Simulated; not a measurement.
## Single-point calculation, with input and output: MgO

MgO (slab, 4 atoms in the cell), computed with DFT, PBE, dispersion d3bj, plane waves, PAW, PAW set soft_1, no spin polarisation.

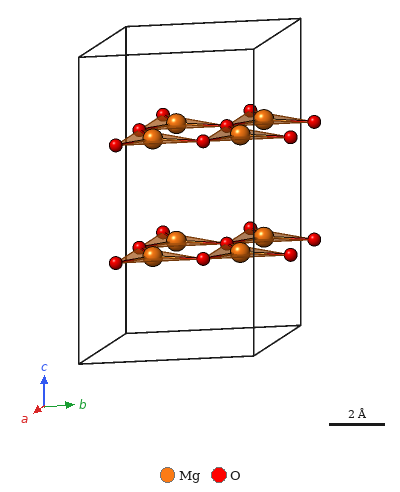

**Figure 1.** The input geometry (polyhedral view of the 2 × 2 repeat of the cell, with the vacuum cut short, seen slightly off an axis; polyhedra are completed across the faces of the cell). An atom can appear more than once, as a periodic image.

The input:
```yaml
crystal:
  lattice:
    - [3.2945171183, 0.0, 0.0]
    - [-1.6472585592, 2.8531355176, 0.0]
    - [0.0, 0.0, 17.5]
  atoms:
    - { symbol: Mg, position: [0.3333333333, 0.6666666667, 0.2571428571] }
    - { symbol: O, position: [0.6666666667, 0.3333333333, 0.2571428571] }
    - { symbol: Mg, position: [0.3333333333, 0.6666666667, 0.5057142857] }
    - { symbol: O, position: [0.6666666667, 0.3333333333, 0.5057142857] }
basis:
  xc_grid: 1
kpoints:
  mp_grid: { grid: [9, 9, 1] }
hamiltonian:
  xc: pbe
  pseudopotentials: { kind: paw, paw: { folder: soft_1 } }
  dispersion: d3bj
scf:
  occupations: { method: gaussian, width: 0.05 }
output:
  forces: true
  eigenvalues: true
efield:
  axis: 3
  dipole_correction: true
  ramp_width: 0.04
```

Command:
```bash
dft run input.yaml --threads 1 --pin off --max-ram 3072MiB --backend cpu --events-out ev --progress --plain --runs-dir out
```

The program's output:
```
Engine: dft, aarch64-unknown-linux-gnu
Pseudopotentials: kind: paw
Pseudopotential: Mg, paw, valence charge 10, recommended cutoff 420 eV (normal), [file]
Pseudopotential: O, paw, valence charge 6, recommended cutoff 420 eV (normal), [file]
Functional definition: PBE
  parameter kappa = 0.804
  parameter beta = 0.06672455060314922
  exchange = pbe_x(kappa = kappa, mu = beta*pi^2/3)
  correlation = pbe_c(beta = beta)
Crystal: 4 atoms, lattice volume = 164.495 Å³
Basis set: ecut = 420 eV, 3287 PW (Γ)
Bands: 20, of which v1, the nominal top of the filled ones, is band 16 counted from 1 (15 counted from 0)
Symmetry: 6 space group operations
k-points: 12 of 81 (time reversal used)
Non-local potential: Mg, projectors of the file, l = 0: 3, l = 1: 2, l = 2: 1
Non-local potential: O, projectors of the file, l = 0: 2, l = 1: 2, l = 2: 1
PAW form: soft (Blöchl's): semilocal exchange-correlation on the pseudo side does not see the compensation charge
PAW one-centre angular grid: Mg, 110 points (default); XC on 64 Gauss nodes
PAW one-centre angular grid: O, 110 points (default); XC on 64 Gauss nodes
Initial density: superposition of atomic densities (neutral atoms: chi_scale 0, normalization atom)
Initial wavefunctions: pseudopotential atomic-orbital guess
Functional: x = pbe(κ = 0.804, μ = 0.2195149727645171), c = pbe(β = 0.06672455060314922)
SCF iter   1: F=—  HF=-4993.332937 eV  |F-HF|=—  |Δ(HF+E_count)|=         —  Δρ=1.05e-1  dr2=2.20e1  ethr=3.10e-3  p=0.000 e·Å  D=1.41e-6 V/Å  ΔV_dip=-0.00 eV  dr2_dipole=3.59e-10  V_vac-E_F(+/−)=8.98/8.98 eV  ⟨swp⟩=6.5  Hψ=1238  notcnv=0
efield: sawtooth ramp at fractional position 0.8614 (placed from the atoms, in the widest stretch of the axis that holds none; the zero of the levels goes with the place), width 0.0400; the density the first Hamiltonian is built on has a dipole p = 0.000 e·Å; the dipole correction subtracts the counter field D = 1.41e-6 V/Å, which shifts the + side's vacuum level by -0.00 eV against the − side's; the planar-averaged density in the ramp window peaks in size at 1.7e-6 e/Å³
preconditioner: auto → none  [insulator: Δε(μ)=6.635 eV  Ē_g=15.091 eV  σ=0.050 eV  W_gap=1.00  n_scr=10 (ndim 8)  ℏωp=11.6 eV  f_vac=0.511  D(μ)=0.00/eV (n_scr^D=0)  ε∞_Penn≈1.6]
SCF iter   2: F=—  HF=-4989.090716 eV  |F-HF|=—  |Δ(HF+E_count)|=    4.24e0  Δρ=9.44e-2  dr2=9.52e0  ethr=3.10e-3  p=-0.000 e·Å  D=-1.26e-5 V/Å  ΔV_dip=0.00 eV  dr2_dipole=9.64e-11  V_vac-E_F(+/−)=3.65/3.65 eV  ⟨swp⟩=4.0  Hψ=658  notcnv=0
SCF iter   3: F=—  HF=-4986.954856 eV  |F-HF|=—  |Δ(HF+E_count)|=    2.14e0  Δρ=1.48e-2  dr2=4.82e-1  ethr=3.10e-3  p=-0.000 e·Å  D=-1.53e-5 V/Å  ΔV_dip=0.00 eV  dr2_dipole=1.32e-8  V_vac-E_F(+/−)=5.18/5.18 eV  ⟨swp⟩=3.2  Hψ=513  notcnv=0
SCF iter   4: F=—  HF=-4986.954006 eV  |F-HF|=—  |Δ(HF+E_count)|=   8.50e-4  Δρ=1.22e-2  dr2=3.91e-1  ethr=1.51e-3  p=-0.000 e·Å  D=-3.71e-4 V/Å  ΔV_dip=0.01 eV  dr2_dipole=3.86e-7  V_vac-E_F(+/−)=3.10/3.09 eV  ⟨swp⟩=3.6  Hψ=461  notcnv=0
SCF iter   5: F=—  HF=-4986.885493 eV  |F-HF|=—  |Δ(HF+E_count)|=   6.85e-2  Δρ=6.72e-3  dr2=1.17e-1  ethr=1.22e-3  p=-0.000 e·Å  D=-6.88e-5 V/Å  ΔV_dip=0.00 eV  dr2_dipole=1.27e-8  V_vac-E_F(+/−)=3.54/3.54 eV  ⟨swp⟩=2.1  Hψ=333  notcnv=0
SCF iter   6: F=—  HF=-4986.860530 eV  |F-HF|=—  |Δ(HF+E_count)|=   2.50e-2  Δρ=1.94e-3  dr2=1.12e-2  ethr=3.66e-4  p=-0.000 e·Å  D=-1.72e-4 V/Å  ΔV_dip=0.00 eV  dr2_dipole=1.30e-7  V_vac-E_F(+/−)=3.82/3.81 eV  ⟨swp⟩=3.0  Hψ=361  notcnv=0
SCF iter   7: F=—  HF=-4986.857786 eV  |F-HF|=—  |Δ(HF+E_count)|=   2.74e-3  Δρ=2.80e-4  dr2=2.56e-4  ethr=3.48e-5  p=0.000 e·Å  D=2.60e-5 V/Å  ΔV_dip=-0.00 eV  dr2_dipole=3.46e-10  V_vac-E_F(+/−)=3.97/3.97 eV  ⟨swp⟩=2.2  Hψ=363  notcnv=0
SCF iter   8: F=—  HF=-4986.857735 eV  |F-HF|=—  |Δ(HF+E_count)|=   5.07e-5  Δρ=6.51e-5  dr2=1.14e-5  ethr=7.99e-7  p=-0.000 e·Å  D=-1.45e-5 V/Å  ΔV_dip=0.00 eV  dr2_dipole=4.69e-9  V_vac-E_F(+/−)=3.99/3.99 eV  ⟨swp⟩=2.0  Hψ=296  notcnv=0
SCF iter   9: F=—  HF=-4986.857698 eV  |F-HF|=—  |Δ(HF+E_count)|=   3.68e-5  Δρ=3.78e-5  dr2=2.12e-6  ethr=3.56e-8  p=0.000 e·Å  D=5.07e-5 V/Å  ΔV_dip=-0.00 eV  dr2_dipole=6.43e-9  V_vac-E_F(+/−)=4.00/4.00 eV  ⟨swp⟩=2.0  Hψ=336  notcnv=0
SCF iter  10: F=-4986.857698 eV  HF=-4986.857698 eV  |F-HF|=9.38e-9  |Δ(HF+E_count)|=   4.14e-7  Δρ=2.49e-6  dr2=9.09e-9  ethr=3.13e-10  p=0.000 e·Å  D=1.69e-5 V/Å  ΔV_dip=-0.00 eV  dr2_dipole=3.54e-12  V_vac-E_F(+/−)=4.00/4.00 eV  ⟨swp⟩=5.6  Hψ=1364  notcnv=0
SCF 1 converged in 10 iterations: F = -4986.857698 eV  dr2 = 9.09e-9
  greatest PAW one-centre occupation: 1.000 electrons in one spin orbital (limit 2), on the Mg atom at site 2 (counted from 0), in its partial waves of l = 1
```

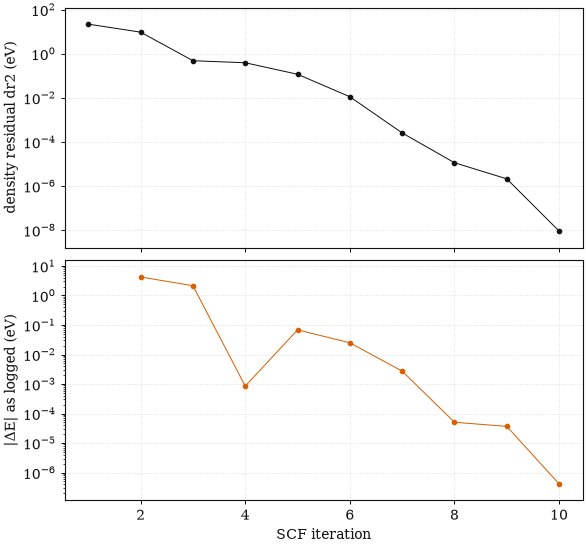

**Figure 2.** Convergence of the self-consistent field: density residual dr2 and size of the energy change against the SCF iteration. The residual falls at every step.

```
SCF converged after 10 iterations
Free energy (F): -4986.857698 eV
Harris-Foulkes:  -4986.857698 eV  (|F-HF|=9.38e-9)
Internal energy: -4986.857698 eV  (E = F + TS)
E sigma→0 (E₀):  -4986.857698 eV
Fermi energy:    -1.006856 eV
Dipole field:    D = 0.000014 V/Å  (p = 0.000013 e·Å, saw-weighted, corrected)
Work function:   Φ+ = 3.9975 eV   Φ− = 3.9977 eV
Levels:          The Fermi level and band energies are counted from a zero that moves with the ramp; work functions are not
--- Per-component energies (eV) ---
  E_band       = -905.843943
  E_kinetic    = 480.334832
  E_local      = -14229.605670  (includes V_loc(G=0)·N_el)
  E_nonlocal   = 494.401297
  E_hartree    = 6386.359961
  E_xc         = -198.089998
  E_vxc        = -253.332360  (∫ρ·V_xc dr)
  E_paw        = -925.995077  (= ΣΔE_a)
  E_vpaw       = -170.365228  (= ΣTr[D̂ρ^β])
  E_aug_tail   = 0.001036  (compensation charges beyond the density's cutoff)
  E_efield     = 0.000000  (sawtooth field / dipole correction)
  E_vefield    = 0.000000  (∫n·V_field dr)
  E_ewald      = 3006.142296
  E_disp       = -0.406376  (pairwise vdW)
  E_smearing   = -0.000000  (= −TS)
  E_closure    = 0.000000  (closes the sum)
  Σ components = -4986.857698   (vs F -4986.857698, Δ=0.00e0)
--- Forces (eV/Å), atoms counted from 1 ---
  atom   1  Mg     0.00000000    -0.00000000     0.04216001
  atom   2  O      0.00000000     0.00000000    -0.00386772
  atom   3  Mg    -0.00000000    -0.00000000    -0.04251629
  atom   4  O      0.00000000     0.00000000     0.00273564
  max |Σ_I F_I| component: 1.49e-3 eV/Å
--- Band table (eV; the first three rows and the last of 12) ---
  k-point 0: bands = ["-74.5559", "-74.5559", "-41.4517", "-41.4516", "-41.2393", "-41.2393", "-41.2393", "-41.2393", "-17.8949", "-17.8856", "-3.6907", "-3.3218", "-2.8732", "-2.8732", "-2.8683", "-2.8683", "0.4720", "1.4694", "2.5389", "3.7397"]
  k-point 1: bands = ["-74.5557", "-74.5557", "-41.4514", "-41.4513", "-41.2431", "-41.2431", "-41.2402", "-41.2402", "-17.8448", "-17.8359", "-3.5963", "-3.2622", "-3.2033", "-3.1584", "-2.9010", "-2.8955", "0.8558", "1.7904", "2.7131", "3.9101"]
  k-point 2: bands = ["-74.5552", "-74.5552", "-41.4506", "-41.4505", "-41.2527", "-41.2527", "-41.2424", "-41.2423", "-17.7156", "-17.7078", "-3.8861", "-3.8323", "-3.3214", "-3.0305", "-2.9698", "-2.9629", "1.7495", "2.5627", "3.1835", "4.4350"]
  k-point 11: bands = ["-74.5540", "-74.5540", "-41.4488", "-41.4487", "-41.2670", "-41.2670", "-41.2563", "-41.2563", "-17.3945", "-17.3895", "-4.2308", "-4.1958", "-4.1562", "-4.1147", "-2.6118", "-2.4863", "5.2654", "6.0895", "6.3111", "6.3562"]
```

Summary:

- outcome: converged
- electrons treated: 32
- free energy: −4986.8577 eV
- Fermi energy: −1.007 eV
- gap on the k-point mesh: 2.96 eV
- largest force (length of the vector): 0.043 eV/Å
- hardware: 1 thread of Arm Neoverse V1, 24 GiB of memory available, shared host
- wall time: 4.3 s
- peak memory: 0.31 GiB

Settings chosen away from the usual ones: basis.xc_grid set to 1; basis.ecutwfc removed.
